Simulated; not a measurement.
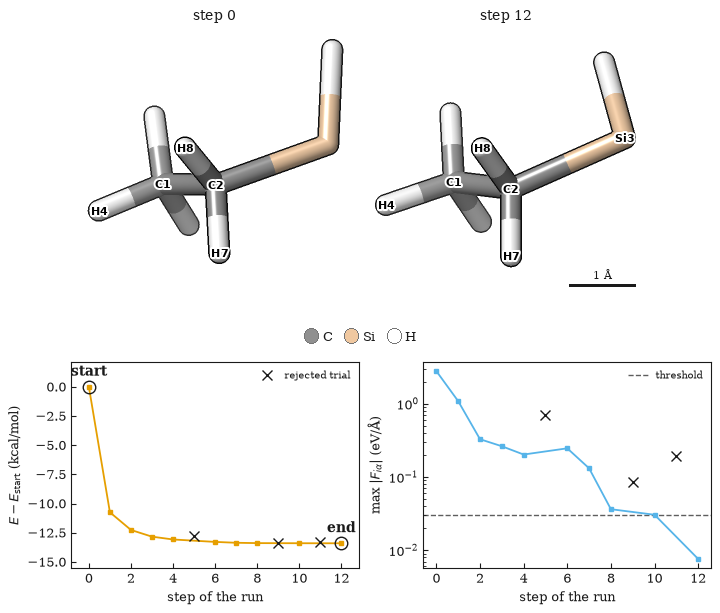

First and last geometry of a relaxation of C2H6Si (coarse preliminary run), with the history of the run. The picture is a stick view, seen from a free direction.

The start comes from a force field.

The calculation used RKS PBE-D4/def2-SVP. Set-up: force threshold 0.03 eV/Å; at most 200 steps.

Question: What do the curves and the structures tell?

Answer: It converged. The energy falls by 13.4 kcal/mol in 9 accepted moves (12 points after the start). Largest force component: 2.8 eV/Å at the start, 0.0076 eV/Å at the end. The line search rejected the trial steps at points 5, 9, 11 of the run, counted from 0. The largest move after the best rigid fit is that of an H atom, 0.43 Å. By element the largest moves are H 0.43 Å, Si 0.32 Å, C 0.09 Å. Among the contacts that change: C–C 1.456 → 1.531 Å, C–H 1.057 → 1.130 Å, C–Si 1.838 → 1.912 Å, H–Si 1.513 → 1.555 Å. Among the angles between lasting bonds that change: C–Si–H 113.0° → 94.3°, Si–C–H 107.9° → 95.2°, C–C–Si 115.1° → 122.8°. Among other motions, groups turn about C–Si by about 25°.

Cost: the run behind this (9 atoms in its input) took 7.5 s of wall time on 2 threads (processor not recorded). The program was a development build.
